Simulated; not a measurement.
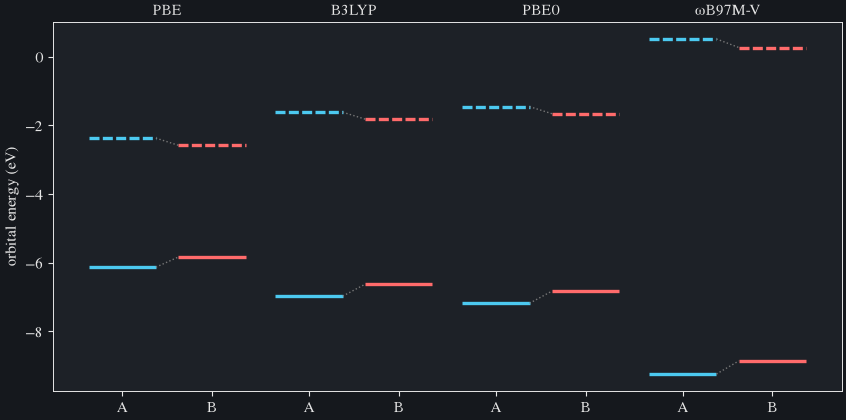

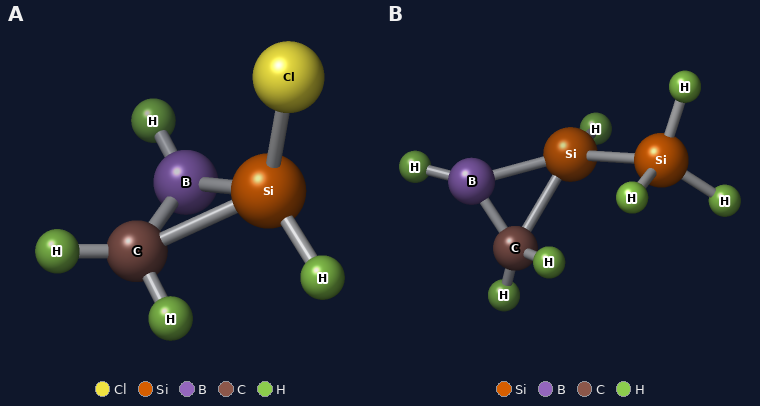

One change: A, CH₄BClSi (SMILES Cl[Si@@H]1BC1), becomes B, CH₇BSi₂ (SMILES [SiH3][Si@@H]1BC1). Cl on Si is replaced by SiH₃. HOMO (solid) and LUMO (dashed) computed in def2-TZVPP at PBE0-D4/def2-TZVP geometries, both minima by their frequencies, gas phase. Empty levels above zero depend strongly on the basis.

### What does the change do to HOMO and LUMO?

PBE: the HOMO rises by 0.29 eV, the LUMO falls by 0.21 eV, and the separation goes from 3.76 to 3.25 eV. B3LYP: the HOMO rises by 0.35 eV, the LUMO falls by 0.20 eV, and the separation goes from 5.35 to 4.81 eV. PBE0: the HOMO rises by 0.35 eV, the LUMO falls by 0.21 eV, and the separation goes from 5.72 to 5.16 eV. ωB97M-V: the HOMO rises by 0.38 eV, the LUMO falls by 0.25 eV, and the separation goes from 9.76 to 9.12 eV.

### Do the functionals agree on the effect?

They agree on the direction for both levels; the HOMO shift lies between 0.29 and 0.38 eV and the LUMO shift between −0.25 and −0.20 eV, while the separations themselves differ by up to 6.0 eV between functionals.
